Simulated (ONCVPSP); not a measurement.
**Run report: Hg, pseudopotential generation**

Mercury (Hg, Z = 80), core [Kr] 4d10 4f14, reference valence 5s2 5p6 5d10 6s2, valence charge 20. Level asked for: ONCV potential, PBE, fully relativistic, made with ONCVPSP 4.0.1.

## Input
```
# ATOM AND REFERENCE CONFIGURATION
# atsym  z   nc   nv     iexc    psfile
  Hg 80.00   10    4        4      upf
#
#   n    l    f
    1    0    2.00
    2    0    2.00
    2    1    6.00
    3    0    2.00
    3    1    6.00
    3    2   10.00
    4    0    2.00
    4    1    6.00
    4    2   10.00
    4    3   14.00
    5    0    2.00
    5    1    6.00
    5    2   10.00
    6    0    2.00
#
# PSEUDOPOTENTIAL AND OPTIMIZATION
# lmax
    2
#
#   l,   rc,      ep,       ncon, nbas, qcut
    0    1.25    0.00    4    7   11.10
    1    1.60    0.00    5    9   10.40
    2    1.80    0.00    4    8    7.70
#
# LOCAL POTENTIAL
# lloc, lpopt,  rc(5),   dvloc0
    4    3    0.95    4.00
#
# VANDERBILT-KLEINMAN-BYLANDER PROJECTORs
# l, nproj, debl
    0    2    3.60
    1    3    0.50
    2    2    1.20
#
# MODEL CORE CHARGE
# icmod, fcfact, rcfact
    0    0.00    0.00
#
# LOG DERIVATIVE ANALYSIS
# epsh1, epsh2, depsh
   -6.00    5.00    0.04
#
# OUTPUT GRID
# rlmax, drl
    6.00    0.01
#
# TEST CONFIGURATIONS
# ncnf
    4
# nvcnf
#   n    l    f
    4
    5    0    2.00
    5    1    6.00
    5    2   10.00
    6    0    1.00
#
    4
    5    0    2.00
    5    1    6.00
    5    2   10.00
    6    0    0.00
#
    4
    5    0    2.00
    5    1    6.00
    5    2    9.00
    6    0    0.00
#
    4
    5    0    2.00
    5    1    5.00
    5    2   10.00
    6    0    2.00
#
```

Run as:
```bash
oncvpspr.x < Hg.dat > Hg.out
```

## Log (extracts)
```
ONCVPSP  (Optimized Norm-Conservinng Vanderbilt PSeudopotential)
relativistic version 4.0.1

#   n    l    f        energy (Ha)
    1    0    2.00    -3.0519655D+03
    2    0    2.00    -5.4044498D+02
    2    1    6.00    -4.4683610D+02    -5.1842682D+02
    3    0    2.00    -1.2823320D+02
    3    1    6.00    -1.0248110D+02    -1.1833902D+02
    3    2   10.00    -8.2747640D+01    -8.6144553D+01
    4    0    2.00    -2.8193633D+01
    4    1    6.00    -2.0126082D+01    -2.3954984D+01
    4    2   10.00    -1.2497119D+01    -1.3210772D+01
    4    3   14.00    -3.4453753D+00    -3.5994418D+00
    5    0    2.00    -4.3321561D+00
    5    1    6.00    -2.2640533D+00    -2.9353555D+00
    5    2   10.00    -3.3663532D-01    -4.0405960D-01
    6    0    2.00    -2.5096782D-01

Reference configufation results
  iterations    25
  all-electron total energy (Ha)   -1.96621543D+04

Begin loop to  construct optimized pseudo wave functions
and semi-local pseudopoentials for all angular momenta

Calculating optimized projector #   1

 for l=   0

    Fraction of norm inside rc  0.882587
    Optimizing pswf for qcut=  11.09 a_B^-1,  ecut=  61.48 Ha
    Residual kinetic energy error=  6.27D-07 Ha
 ERROR pspot:  first pseudo wave function has node,          program will stop
 ERROR pspot: try changing psp parameters for this l
```

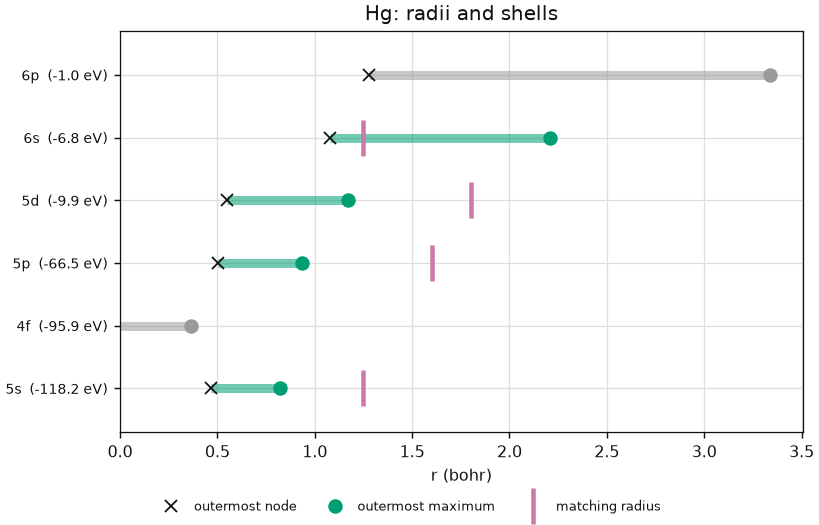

Outer shells of the all-electron reference atom: each bar runs from the outermost node (or the nucleus) to the outermost maximum of u(r); the tick is the radius chosen for the pseudo-wave. Shells without a tick have no pseudo-wave of their own. Levels, nodes and maxima are from ld1.x, scalar-relativistic.

- Radii against the shells: 5s: 1.25 bohr, outside the maximum; 5p: 1.60 bohr, outside the maximum; 5d: 1.80 bohr, outside the maximum; 6s: 1.25 bohr, between node and maximum.

## What the run reported

```
quantity                      value
 outcome        ended with an error
hardware  1 CPU thread, shared host
```

## What went wrong

The generator stopped with the message “ERROR pspot: first pseudo wave function has node, program will stop”. In words: the optimised pseudo-wave of the first projector has a node, so the radial equation cannot be inverted for a potential. It was at work on the s channel when it stopped.

The ONCVPSP run behind this lasted 0.19 s of wall time on one thread (processor not recorded).
